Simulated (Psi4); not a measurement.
# UMP2/cc-pwCVTZ (density fitting, density fitting for correlation, sweep point 5) run of C3H3 (SMILES [C]1=CC1)

Aim: the vertical ionisation energy of C3H3 at UMP2/cc-pwCVTZ (density fitting, density fitting for correlation, sweep point 5), from 2 runs. 

The calculation is run with Psi4 1.11.

### 1 The structure to begin with

C3H3 has 6 atoms, charge 0, and is taken as a doublet. SMILES: `[C]1=CC1`. The coordinates come from a GFN2-xTB relaxation.

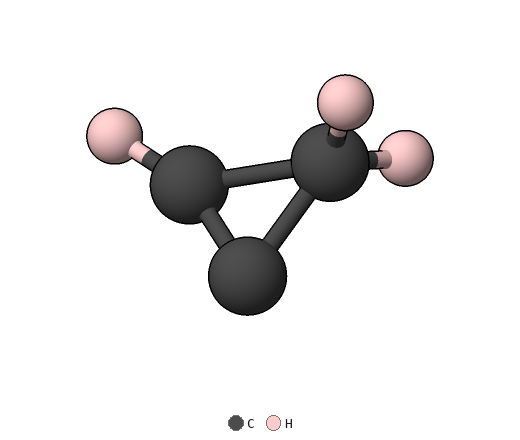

Viewed from a chosen angle; carbon dark grey, hydrogen pink.

### 2 The energy at UMP2/cc-pwCVTZ (density fitting, density fitting for correlation, sweep point 5)

Input file calc.in:

```
memory 1600 MB

molecule geom {
  0 2
  C      1.32167445    -1.66605814     0.70059706
  C     -0.69494678    -1.48405862    -0.63239685
  C      0.52691234     1.00947280     0.46594977
  H     -2.25512357    -2.07461693    -1.74321566
  H     -0.40508169     1.94870448     2.02778952
  H      1.50658415     2.26655641    -0.81870495
  units bohr
  symmetry c1
}

set basis cc-pwCVTZ
set reference uhf
set puream true
set scf_type df
set num_frozen_docc 0
set maxiter 100

energy_value = energy("mp2")
```

On the command line:

```
$ psi4 -i calc.in -o calc.out -n 1
```

calc.out:

```text
[...]
  Running in c1 symmetry.
[...]
  Nuclear repulsion =   57.503772292361077
[...]
  Multiplicity = 2
[...]
  Nalpha       = 11
  Nbeta        = 10
[...]
    Number of basis functions: 171
[...]
   @DF-UHF iter   1:  -115.15486522163650   -5.80474e-01   1.86792e-03 ADIIS/DIIS
[...]
   @DF-UHF iter  19:  -115.21704842278545   -3.46034e-11   6.94287e-09 DIIS
[...]
   @S^2 Observed:                9.213919800E-01
[...]
    Orbital Energies [Eh]
    ---------------------
    Alpha Occupied:
       1A    -11.274263     2A    -11.265669     3A    -11.247934
       4A     -1.173885     5A     -0.848984     6A     -0.757530
       7A     -0.618761     8A     -0.608577     9A     -0.522887
      10A     -0.384929    11A     -0.383267
    Alpha Virtual:
      12A      0.153627    13A      0.160310    14A      0.169278
      15A      0.207760    16A      0.252716    17A      0.262122
      18A      0.310065    19A      0.372431    20A      0.414697
      21A      0.425567    22A      0.439088    23A      0.517355
      24A      0.546979    25A      0.548734    26A      0.575543
[...]
  @DF-UHF Final Energy:  -115.21704842278545
   => Energetics <=
    Nuclear Repulsion Energy =             57.5037722923610772
    One-Electron Energy =                -267.9141631191428132
    Two-Electron Energy =                  95.1933424039962830
    Total Energy =                       -115.2170484227854530
  UHF NO Occupations:
  HONO-2 :    9  A 1.9926366
  HONO-1 :   10  A 1.9204628
[...]
 Multipole Moments:
 ------------------------------------------------------------------------------------
     Multipole            Electronic (a.u.)      Nuclear  (a.u.)        Total (a.u.)
 ------------------------------------------------------------------------------------
 L = 1.  Multiply by 2.5417464519 to convert [e a0] to [Debye]
 Dipole X            :          0.6448592           -1.0559214           -0.4110622
 Dipole Y            :         -1.7549552            1.9593376            0.2043824
 Dipole Z            :          0.2364798           -0.4889004           -0.2524206
 Magnitude           :                                                    0.5238897
[...]
```

It took 11 s on 1 thread of Intel Xeon Platinum 8259CL at 2.50GHz (Skylake/Cascade Lake), shared host; peak memory 0.31 GiB.

### 3 The singlet cation at the same level

Input file job.dat:

```
memory 1.6 GB

molecule {
  1 1
  C      1.32167445    -1.66605814     0.70059706
  C     -0.69494678    -1.48405862    -0.63239685
  C      0.52691234     1.00947280     0.46594977
  H     -2.25512357    -2.07461693    -1.74321566
  H     -0.40508169     1.94870448     2.02778952
  H      1.50658415     2.26655641    -0.81870495
  units bohr
  symmetry c1
}

set puream true
set scf_type df
set num_frozen_docc 0

energy("mp2/cc-pwCVTZ")
print_variables()
```

On the command line:

```
$ psi4 job.dat job.out -n 1
```

job.out:

```text
[...]
  Running in c1 symmetry.
[...]
  Nuclear repulsion =   57.503772292361077
[...]
  Multiplicity = 1
[...]
  Nalpha       = 10
  Nbeta        = 10
[...]
    Number of basis functions: 171
[...]
   @DF-RHF iter   1:  -114.78636972832469   -2.11979e-01   1.95486e-03 DIIS/ADIIS
[...]
   @DF-RHF iter  17:  -114.87057904847649   -3.09370e-11   3.21350e-09 DIIS
[...]
    Orbital Energies [Eh]
    ---------------------
    Doubly Occupied:
       1A    -11.609152     2A    -11.602849     3A    -11.571432
       4A     -1.475185     5A     -1.132542     6A     -1.031231
       7A     -0.915771     8A     -0.828839     9A     -0.797086
      10A     -0.666131
[...]
  @DF-RHF Final Energy:  -114.87057904847649
   => Energetics <=
    Nuclear Repulsion Energy =             57.5037722923610772
    One-Electron Energy =                -261.4882647238957247
    Two-Electron Energy =                  89.1139133830581613
    Total Energy =                       -114.8705790484764862
[...]
 Multipole Moments:
 ------------------------------------------------------------------------------------
     Multipole            Electronic (a.u.)      Nuclear  (a.u.)        Total (a.u.)
 ------------------------------------------------------------------------------------
 L = 1.  Multiply by 2.5417464519 to convert [e a0] to [Debye]
 Dipole X            :          0.6804669           -1.0559214           -0.3754545
 Dipole Y            :         -1.5899769            1.9593376            0.3693606
 Dipole Z            :          0.2796669           -0.4889004           -0.2092335
 Magnitude           :                                                    0.5667204
[...]
```

It took 7.2 s on 1 thread of Intel Xeon Platinum 8259CL at 2.50GHz (Skylake/Cascade Lake), shared host; peak memory 0.31 GiB.

### 4 Outcome

At UMP2/cc-pwCVTZ (density fitting, density fitting for correlation, sweep point 5):

```
                                                                quantity          value
                                              doublet C3H3: total energy  -115.80513 Eh
doublet C3H3: HOMO energy (Hartree–Fock orbitals) (highest over α and β)      -10.40 eV
 doublet C3H3: LUMO energy (Hartree–Fock orbitals) (lowest over α and β)        1.72 eV
                                        doublet C3H3: correlation energy     -588.1 mEh
                         doublet C3H3: ⟨S²⟩ of the reference determinant          0.921
                                            singlet cation: total energy  -115.47217 Eh
                     singlet cation: HOMO energy (Hartree–Fock orbitals)      -18.13 eV
                     singlet cation: LUMO energy (Hartree–Fock orbitals)       -7.96 eV
                   singlet cation: HOMO–LUMO gap (Hartree–Fock orbitals)       10.17 eV
                                      singlet cation: correlation energy     -601.6 mEh
                      vertical ionisation energy (to the singlet cation)       9.060 eV
```

What this shows: The vertical ionisation energy comes to 9.06 eV (874 kJ/mol). Only the singlet of the ionised species was computed; a triplet could lie lower. ⟨S²⟩ (doublet C3H3) is 0.92 where a pure doublet has 0.75: the reference is spin-contaminated.
